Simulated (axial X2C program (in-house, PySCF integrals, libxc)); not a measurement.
Run report: HfB, relativistic diatomic calculation

System: HfB, single determinant with Ω = 1/2 (not the lowest found).
Method: PBE0, two-component X2C with atomic mean-field Coulomb and Gaunt terms, Hf dyall-cv3z, B dyall-v3z (cores contracted) (axial X2C program (in-house, PySCF integrals, libxc)).

**Input**
```
{"zs": [72, 5], "q": 0, "bas": ["dyall-cv3z", "dyall-v3z"], "levels": ["PBE0", "HF", "r2SCAN0"], "cc": true, "r0": 2.37, "thr": -1.0, "nmax": 90, "npts": 10, "nst": 2, "ntry": 6}
```

The line is the task of a batch: nuclear charges, charge, bases, the levels to run, a first guess of the distance and further settings. This report covers PBE0 with spin-orbit coupling. The log is that of the reference distance 2.135 Å, started from orbitals converged before.

Hardware: 1 thread of Arm Neoverse V1, 24 GiB of memory available, shared host.

The run was one of a batch that the task file lists, launched with:
```bash
python <driver script> task.json out
```

**Log**
```
two-component X2C + atomic mean field  PBE0
basis functions 227  fitting functions 1179  grid points 5080
iter        total energy     max residual
   1     -15101.091160630     2.17e-05
   2     -15101.091160631     6.21e-06
converged
one-electron -20893.08698442  Coulomb 6032.16559372  exact exchange -77.88622867  xc functional -238.80103360  nuclear repulsion 89.22894423  atomic mean-field constant -12.71145189
```

**The points of the curve**

```tsv
R (Å)	E (hartree)	dipole (D; origin at the first atom, positive when the second is positive)	highest filled (eV)	lowest empty (eV)
2.007	−15101.087580	−4.08	−4.33	−2.38
2.071	−15101.090765	−4.25	−4.38	−2.44
2.135	−15101.091161	−4.41	−4.42	−2.51
2.210	−15101.088844	−4.57	−4.47	−2.58
2.284	−15101.084257	−4.70	−4.52	−2.64
```

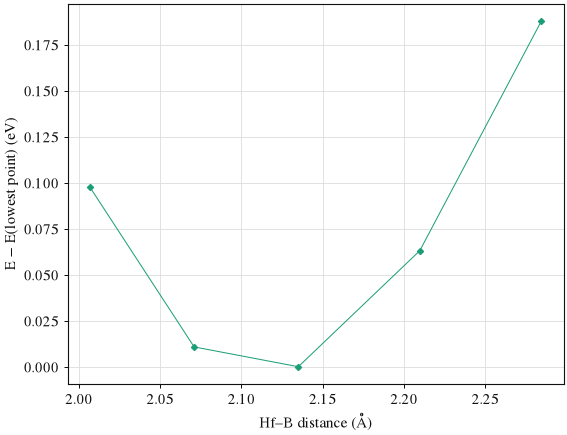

**Figure 1.** Energy at 5 bond lengths, for one set of occupations held fixed; the line joins the points. A polynomial of degree 3 through 5 points gives rₑ = 2.112 Å, ωₑ = 645.2 cm⁻¹ and Bₑ = 0.3641 cm⁻¹. The minimum lies 2.73 eV below Hf + B, each computed as one determinant at the same level.

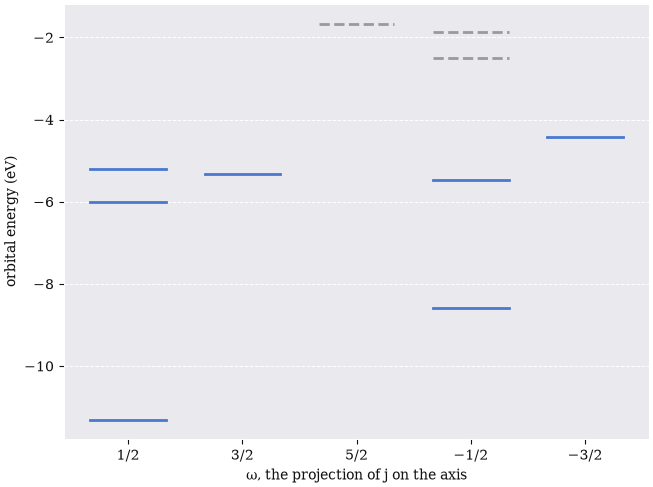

**Figure 2.** Orbital energies near the frontier at 2.13 Å, filled (solid) and empty (dashed). The highest filled spinor (−3/2; 98 % Hf d) lies at −4.42 eV, the lowest empty one (−1/2; 49 % Hf s, 28 % Hf p) at −2.51 eV.

**Key numbers**

| quantity | value |
| --- | --- |
| outcome | converged |
| bond length rₑ | 2.112 Å |
| ωₑ | 645.2 cm⁻¹ |
| energy at the minimum | −15101.09130 hartree |
| depth below the fragments | 2.73 eV |
| wall time | 16 s |
| peak memory | 0.56 GiB |

**Remarks**

Caveats: 5 of the 10 points asked for were kept.
